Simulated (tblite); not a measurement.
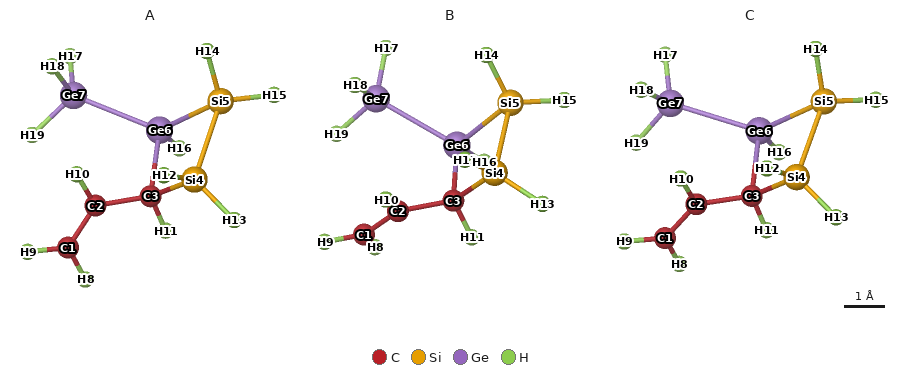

3 geometries from one relaxation of C$_{3}$H$_{12}$Ge$_{2}$Si$_{2}$, in shuffled order. The picture is a ball-and-stick view, seen at a tilt.

Level of theory: tblite 0.8.0, GFN2-xTB geometry optimisation, gas phase. 

Order the frames from highest to lowest energy.

Answer. B, C, A. They are steps 0, 65, 162, at +0.736 eV, +0.025 eV relative to the last. The atom that moves furthest after the best rigid fit is H8 (1.11 Å). By element the largest moves are H 1.11 Å, C 0.42 Å, Ge 0.40 Å, Si 0.35 Å. Near-neighbour distances that change, for instance: Si4–Si5 2.211 → 2.340 Å, Si5–Ge6 2.299 → 2.399 Å, C3–Ge6 1.959 → 2.058 Å, C3–Si4 1.874 → 1.932 Å. Bond angles that change, for instance: Si5–Ge6–Ge7 110.3° → 126.9°, H14–Si5–H15 118.3° → 105.8°, Ge7–Ge6–H16 116.0° → 105.0°. Among other motions, torsion angles change about C2–C3 by about 50°, Ge6–Ge7 by about 20°. After 162 geometry steps the energy has fallen by 0.736 eV. Cost: 3.1 s on 1 thread of Arm Neoverse N1, with other jobs on the host.
